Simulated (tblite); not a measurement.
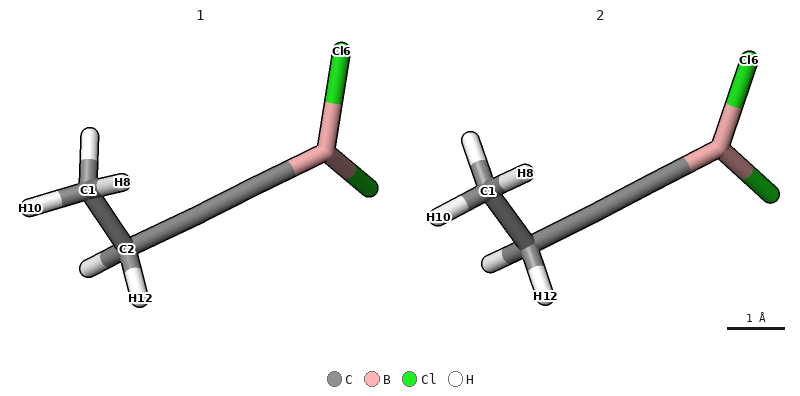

Two geometries of C4H5BCl2, drawn at one scale. One is the start of a relaxation, the other its converged end. Style: stick. Shown at a tilt.

The calculation used GFN2-xTB geometry optimisation, gas phase in tblite 0.8.0. 

Question: Which geometry has the lower energy?

Answer: Structure 2 is the relaxed one. After 51 geometry steps the energy has fallen by 13.1 kcal/mol. An H atom moves most after the best rigid fit: 0.35 Å. By element the largest moves are H 0.35 Å, Cl 0.26 Å, B 0.15 Å, C 0.11 Å. Some distances before and after: B–Cl 1.850 → 1.726 Å, C–H 1.137 → 1.087 Å, B–C 1.540 → 1.500 Å, C–C 1.495 → 1.530 Å. Bond angles that change, for instance: C–B–Cl 115.7° → 120.4°, H–C–H 113.2° → 108.7°, C–C–H 111.5° → 108.3°. Cost: 0.53 s on 1 thread of Arm Neoverse N1, with other jobs on the host.
